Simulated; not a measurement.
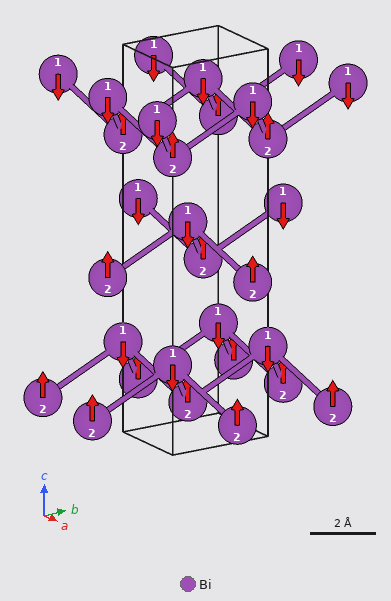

This is a relaxation of crystalline Bi (built on the A7 type). The starting structure is drawn; red arrows show the displacements (the part carried along by the change of the cell is left out), 50 times their true length.

The picture is a ball-and-stick view of the conventional cell (3 times the calculation's cell), seen slightly off an axis. Lengths and directions refer to the drawn axes.

These are results of an electronic-structure code, DFT r2SCAN, scalar-relativistic, plane waves, PAW, not measurements.

Input file:
```yaml
crystal:
  lattice:
    - [2.2894980385, 1.3218423089, 4.0723937381]
    - [-2.2894980385, 1.3218423089, 4.0723937381]
    - [0.0, -2.6436846177, 4.0723937381]
  atoms:
    - { symbol: Bi, position: [0.2326175864, 0.2326175864, 0.2326175864] }
    - { symbol: Bi, position: [0.7673824136, 0.7673824136, 0.7673824136] }
basis:
  ecutwfc: 600
  ecutrho_ratio: 5
kpoints:
  mp_grid: { grid: [12, 12, 12] }
hamiltonian:
  xc: r2scan
scf:
  occupations: { method: gaussian, width: 0.05 }
output:
  forces: true
  stress: true
  eigenvalues: true
relax:
  f_tol: 0.02
  max_steps: 40
  cell: { stress_tol: 0.2, fix: [volume] }
```

**What did the optimiser do to the structure, and how much energy did it gain?**

After 2 accepted moves (3 points after the start) the energy has fallen by 2.1 meV per atom. Largest force component: 0.11 eV/Å at the start, 0.0013 eV/Å at the end. Pressure: −0.71 GPa at the start and −0.20 GPa at the end. At 1 point the geometry stayed and the basis and grid were re-selected for the new cell (energy shift of less than 0.05 meV per atom at most each time). The largest moves relative to the cell, 0.017 Å, are those of Bi1 and Bi2. Bi2 goes along +c. The drawn cell changes at constant volume: a = b 4.579 → 4.542 Å (−0.8 %), c 12.217 → 12.416 Å (+1.6 %). Near-neighbour distances that change, for instance: Bi1–Bi2 3.096 → 3.074 Å. The space group stays R-3m (No. 166).

Time and hardware: a run of the r2SCAN fixed-volume relaxation behind this (2 atoms in its input) took 90 s of wall time on 2 threads (processor not recorded). The program was a development build.
